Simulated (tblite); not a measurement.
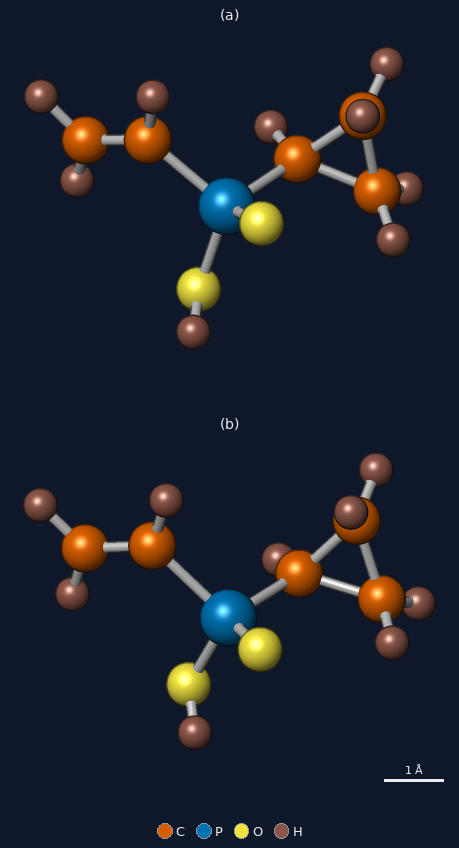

The structure of C$_{5}$H$_{9}$O$_{2}$P before (top) and after (bottom) a relaxation, at one scale.

The picture is a ball-and-stick view, seen face on.

Method: GFN2-xTB geometry optimisation, gas phase in tblite. 

> What changed between the two?

After 102 geometry steps the energy has fallen by 0.534 eV. An H atom moves most after the best rigid fit: 0.48 Å. By element the largest moves are H 0.48 Å, O 0.34 Å, C 0.19 Å, P 0.06 Å. Some distances before and after: O–P 1.693 → 1.615 Å, H–O 1.011 → 0.959 Å, O–P 1.507 → 1.468 Å, C–P 1.778 → 1.815 Å. Among the angles between lasting bonds that change: C–P–O 111.6° → 104.5°, C–C–H 113.4° → 119.2°, C–C–H 114.0° → 119.1°. Among other motions, torsion angles change about C–P by about 25°. The run took 0.67 s on 1 thread of Arm Neoverse V1 (shared host).
